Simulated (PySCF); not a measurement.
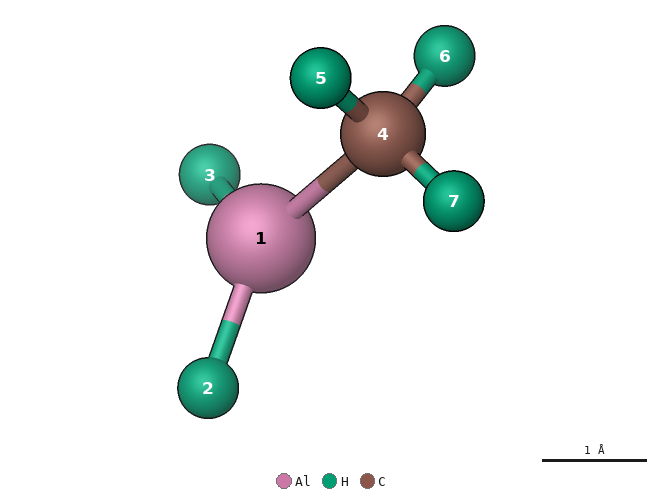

Atoms carry their numbers in the input. The computed structure is the end point of a PBE0-D3(BJ)/def2-SVP optimisation. No frequency run is at hand to confirm it as a minimum.

Estimate the angles H2–Al1–H3, H2–Al1–C4, H3–Al1–C4, Al1–C4–H5, Al1–C4–H6, Al1–C4–H7, H5–C4–H6, H5–C4–H7, H6–C4–H7.

```
    angle  degrees
H2–Al1–H3    118.6
H2–Al1–C4    120.5
H3–Al1–C4    120.9
Al1–C4–H5    109.5
Al1–C4–H6    112.9
Al1–C4–H7    112.4
 H5–C4–H6    106.7
 H5–C4–H7    106.4
 H6–C4–H7    108.5
```

Run time: the PBE0-D3(BJ)/def2-SVP geometry optimisation behind this (7 atoms in its input) took 4.3 s (wall time) on one thread (processor not recorded).
